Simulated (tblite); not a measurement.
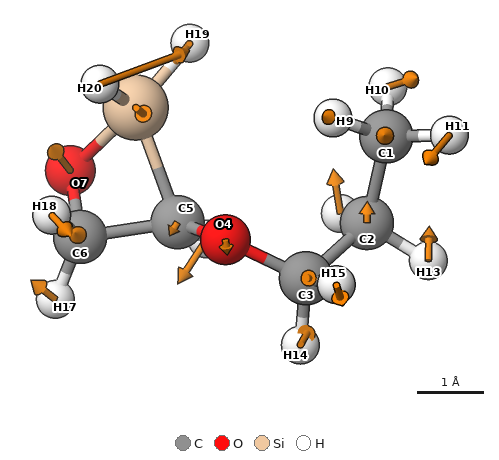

A relaxation of C$_{5}$H$_{12}$O$_{2}$Si. The starting structure is drawn; orange arrows show the displacements, at their true length. The two geometries are superimposed by the best rigid fit.

A ball-and-stick model, seen face on.

These are results of GFN2-xTB geometry optimisation, gas phase (tblite 0.8.0), not measurements. 

What happened in the run?

An H atom moves most after the best rigid fit: 1.89 Å. By element the largest moves are H 1.89 Å, O 1.04 Å, Si 0.70 Å, C 0.54 Å. Near-neighbour distances that change, for instance: C–Si 1.871 → 1.930 Å, O–Si 1.699 → 1.653 Å, C–H 1.128 → 1.087 Å, C–O 1.397 → 1.430 Å. Bond angles that change, for instance: C–C–O 87.6° → 100.4°, O–C–Si 108.3° → 120.2°, C–O–Si 87.6° → 97.5°. Among other motions, torsion angles change about C–O by about 45°, O–Si by about 40°, C–Si by about 40°. The energy falls by 189.0 kJ/mol in 159 geometry steps.

The GFN2-xTB geometry optimisation behind this (20 atoms in its input) needed 2.1 s of wall time on one thread of Arm Neoverse N1, with a peak memory of 0.18 GiB. The host was shared with other jobs.
